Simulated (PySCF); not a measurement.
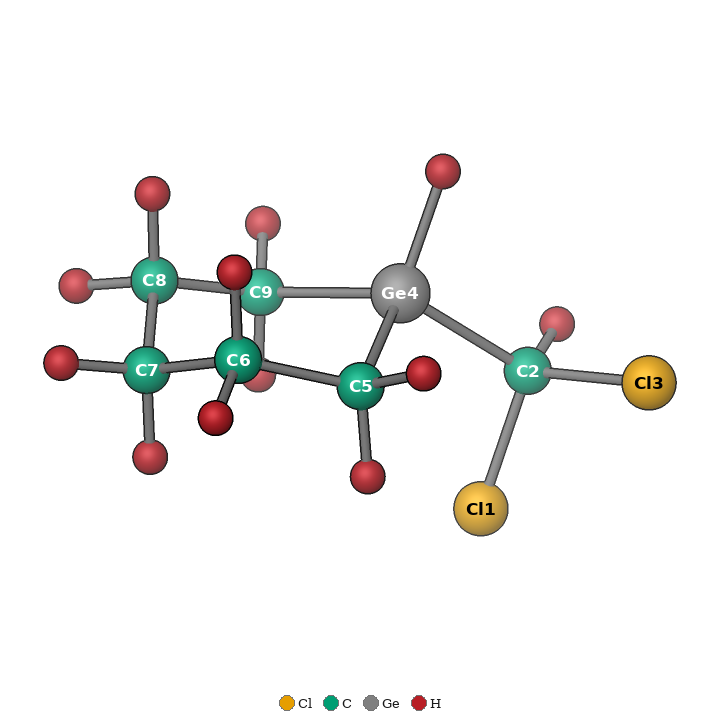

Distant atoms are faded towards the background colour. The computed structure is the end point of a PBE0-D3(BJ)/def2-SVP optimisation. No frequency run is at hand to confirm it as a minimum.

> How is the 6-membered ring Ge4–C5–C6–C7–C8–C9 puckered?

It is a chair (Cremer–Pople θ = 8°, folded into 0 to 90°). The Cremer–Pople amplitude Q is 0.58 Å.

> Give the torsion angles round the ring, beginning with the bond from its second to its third atom.

53°, −67°, 68°, −54°, 40°, −40°.

The PBE0-D3(BJ)/def2-SVP geometry optimisation behind this (21 atoms in its input) took 4.7 min of wall time on one thread of Arm Neoverse V2, with a peak memory of 1.2 GiB. The host was shared, so the time is rough.
